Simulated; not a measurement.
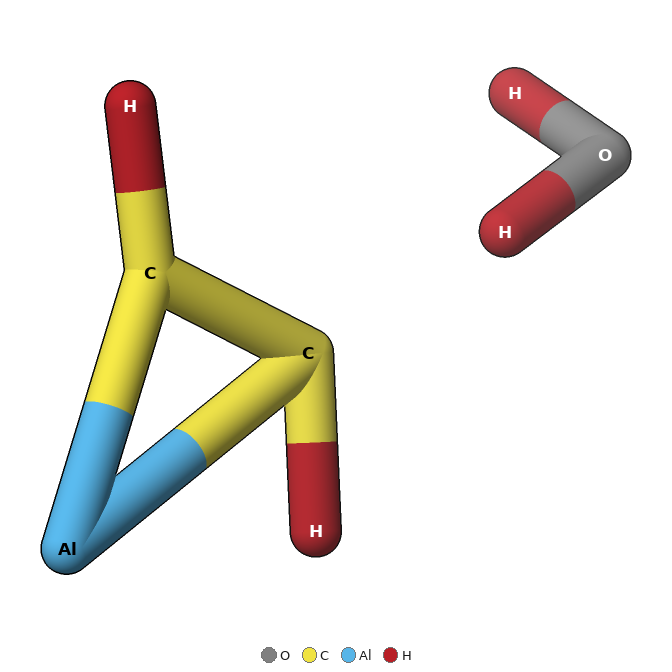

The species has charge −1 and is a spin singlet. The computed structure is the end point of a PBE0-D4/def2-TZVPD optimisation. No frequency run is at hand to confirm it as a minimum. Properties computed with RKS r2SCAN-D4/def2-TZVPPD.

Computed properties:

The species is C2H4AlO(-).
- dispersion correction: −3.5 kJ/mol

Run time: the r2SCAN-D4/def2-TZVPPD run behind this (8 atoms in its input) took 5.5 s (wall time) on 2 threads of Arm Neoverse V2. The host was shared, and the program was a development build.
